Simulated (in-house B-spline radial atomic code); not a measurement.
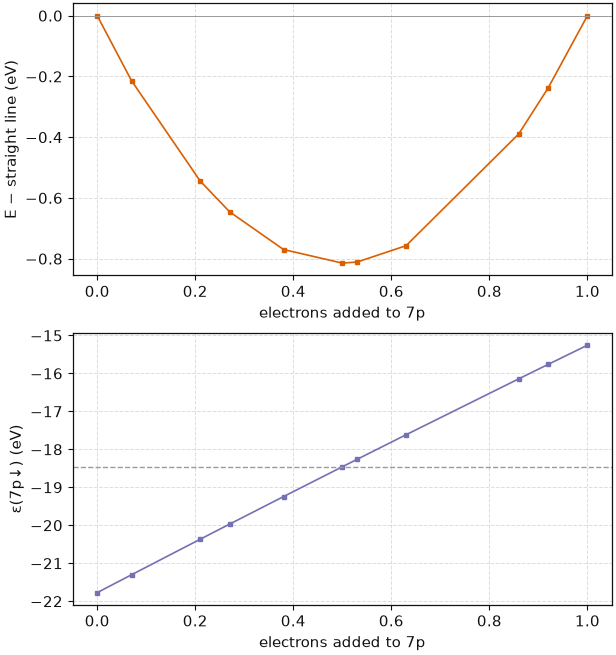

All numbers are computed, not measured: scalar-relativistic (spin-free one-electron X2C) BHandHLYP, spin-polarised, spherical fractional occupations, Fermi nucleus, basis-set limit (an in-house B-spline radial code). The occupation of the 7p shell is varied from Og²⁺ ([Rn] 5f14 6d10 7s2 7p4 (high spin)) to Og⁺ ([Rn] 5f14 6d10 7s2 7p5 (high spin)), with spherical fractional occupations. The plot shows the total energy less the straight line between the end points, and the eigenvalue of 7p↓ (the dashed line is minus the energy to take the whole electron out).

**Is the energy convex or concave in the occupation, and by how much?**

The curve is convex (below the straight line), with the largest deviation among the points computed, −0.81 eV, at 0.5. The end points differ by 18.5 eV, the energy to take the electron out. The eigenvalue, which is the slope of the energy (Janak's theorem), moves from −21.8 eV at 0 to −15.3 eV at 1; for a straight line it would stay constant, and a parabola would sag by an eighth of this change, scaled to a whole electron, 0.81 eV. Convexity is the mark of the delocalisation error, which puts fractional charges too low; for p, d and f shells the spherical spreading of the fraction adds to it. Exact exchange at spherical fractional occupations leaves self-interaction in partly filled shells, which adds to the curvature.

Time and hardware: 11 timed runs behind this took 0.39 to 0.52 s of wall time each (median 0.42 s), on one thread (processor not recorded).
